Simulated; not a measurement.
# Counting the atoms in a cell of LaH₃

LaH₃, orthorhombic, space group Pmma (No. 51), a = 8.553 Å, b = 4.511 Å and c = 4.581 Å. The picture shows the structure after relaxing cell and atoms with PBE.

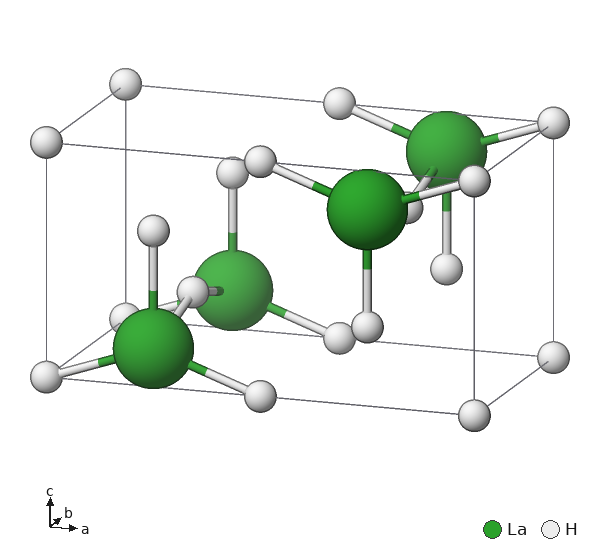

An atom on a face belongs half to this cell, one on an edge a quarter and one at a corner an eighth, since the neighbouring cells share it. That gives:

| element | place | drawn | share of each | atoms |
| --- | --- | --- | --- | --- |
| La | on a face | 4 | 1/2 | 2 |
| H | at a corner | 8 | 1/8 | 1 |
| H | on an edge | 4 | 1/4 | 1 |
| H | on a face | 4 | 1/2 | 2 |
| H | inside | 2 | 1 | 2 |

So the cell holds 2 La and 6 H, which is two formula units of LaH₃.

Its volume is 176.75 Å³ and the atoms in it weigh 283.86 u, so the density is 283.86 × 1.6605 / 176.75 = 2.67 g/cm³.

The structure was constructed for the calculation and doesn't come from an experiment.

Run time: 5.9 s on 4 threads of Arm Neoverse V2, shared host (cell relaxation, PBE, LaH3, 8 atoms, k-mesh 4×6×6, cutoff 420 eV).
